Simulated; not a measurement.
**F2GeH6Si2 (SMILES [F][Ge]([F])([SiH3])[SiH3]): density, localisation and related maps**

Input

```
crystal:
  periodic: [false, false, false]
  atoms:
    - {symbol: F, position_ang: [-0.806309, 1.109044, -2.679675]}
    - {symbol: F, position_ang: [1.845255, 0.444172, -2.500049]}
    - {symbol: Ge, position_ang: [0.336382, 0.305384, -1.631311]}
    - {symbol: Si, position_ang: [0.537934, 1.643029, 0.341420]}
    - {symbol: Si, position_ang: [-0.247019, -2.014238, -1.606382]}
    - {symbol: H, position_ang: [-0.772894, 1.633087, 1.055543]}
    - {symbol: H, position_ang: [0.911620, 3.032951, -0.046607]}
    - {symbol: H, position_ang: [1.589032, 1.042508, 1.214857]}
    - {symbol: H, position_ang: [-0.282916, -2.524197, -3.006647]}
    - {symbol: H, position_ang: [-1.585815, -2.158338, -0.962014]}
    - {symbol: H, position_ang: [0.775912, -2.750778, -0.806729]}
basis:
  gaussian:
    orbitals: def2-SVPD
hamiltonian:
  xc: {name: PBE0}
output: {forces: true, orbitals: {seedname: orbitals}}
```

Command:

```sh
dft run input.yaml --threads 2 --pin off --max-ram 6090MiB --events-out events.jsonl --progress --plain --runs-dir runs
```

Geometry: PBE0-D4/def2-SVP.

Method: isolated molecule in a Gaussian basis; Kohn-Sham density functional theory, functional PBE0.

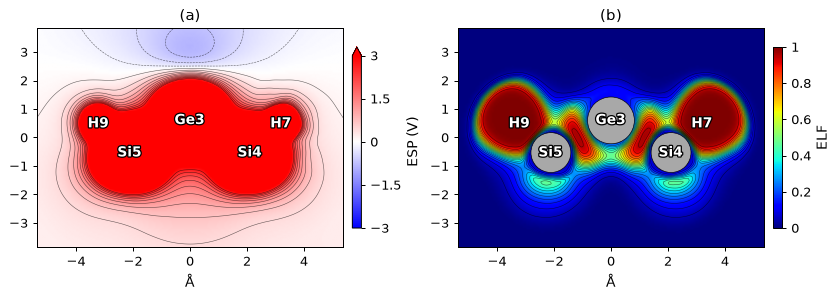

Figure 1. (a) molecular electrostatic potential; (b) ELF on the plane of atoms Ge3, Si5 and H9. Grey discs cover the atomic cores in the ELF map.

Question: Read the bonding off the picture.

Answer:
- Atoms in the plane: Ge, Si and H.
- Si–Ge (2.39 Å): the ELF peaks at about 0.95 between the atoms, as expected for a covalent bond.
- Si–H (1.49 Å): the ELF climbs to about 1 towards the hydrogen, as it does in any bond to H.
- In this plane, outside the dense part of the molecule, the potential is most negative (−0.9 V) near F1, which lies off the plane.

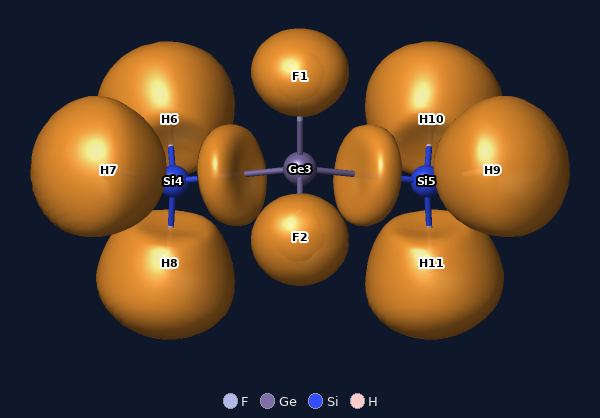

Figure 2. Isosurface of the ELF at 0.75 (orange), seen from one side. Core shells and regions of very low density are left out.

Question: Where are the electrons localised?

Answer: The ELF exceeds this value in two regions between bonded Ge–Si atoms (shared pairs), six regions around hydrogen nuclei and two regions wrapped around F (the valence shell of each).


Ge–F (1.75 Å): the ELF peaks at about 0.80 in the valence shell of F, 0.5 Å from its nucleus, and is about 0.20 at the midpoint.

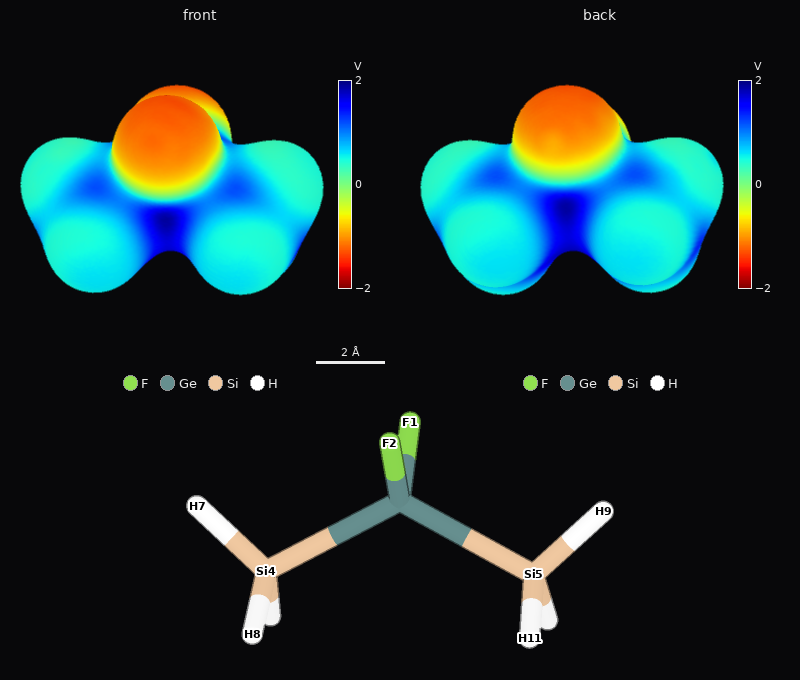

Figure 3. The electrostatic potential painted on the density surface at 0.002 e/bohr³, seen from the front and from behind; the colour scale runs from red (negative) to blue (positive). The bare structure is drawn below in the same view.

Question: Which sites attract a positive test charge, and which a negative one?

Answer: A positive charge is drawn to the negative regions and a negative charge to the positive ones. The most negative region (about −1.3 V) lies over F1 and F2, the most positive (about +1.8 V) over Ge3 and Si5.

Cost: the run behind this (11 atoms in its input) needed 14 s of wall time on 2 threads of Intel Xeon Platinum 8259CL (Skylake/Cascade Lake). The host was shared with other jobs. The program was a development build.
